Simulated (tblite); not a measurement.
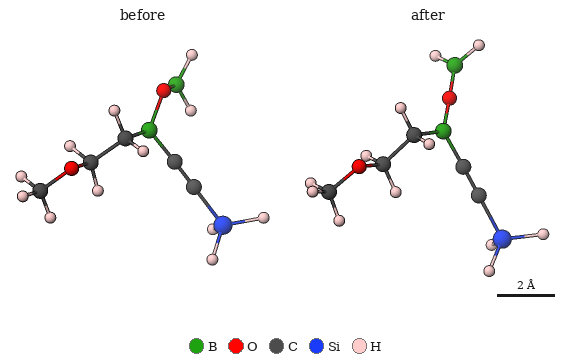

The structure of C$_{5}$H$_{12}$B$_{2}$O$_{2}$Si before (left) and after (right) a relaxation, at one scale.

The picture is a ball-and-stick view, seen at a tilt.

Computed with GFN2-xTB geometry optimisation, gas phase (tblite 0.8.0). 

What changed between the two?

Answer. Over 166 geometry steps the energy falls by 43.5 kcal/mol. The atom that moves furthest after the best rigid fit is an H atom (2.40 Å). Largest moves by element: H 2.40 Å, B 0.77 Å, O 0.59 Å, Si 0.56 Å, C 0.32 Å. Some distances before and after: B–O 1.492 → 1.305 Å, B–O 1.443 → 1.295 Å, C–H 1.120 → 1.088 Å, C–Si 1.821 → 1.849 Å. Bond angles that change, for instance: B–O–B 108.4° → 178.6°, C–O–C 104.4° → 113.0°, H–B–H 112.9° → 120.9°.

Time and hardware: the GFN2-xTB geometry optimisation behind this (22 atoms in its input) took 1.6 s (wall time) on one thread of Arm Neoverse V1, with a peak memory of 0.18 GiB. The host was shared, so the time is rough.
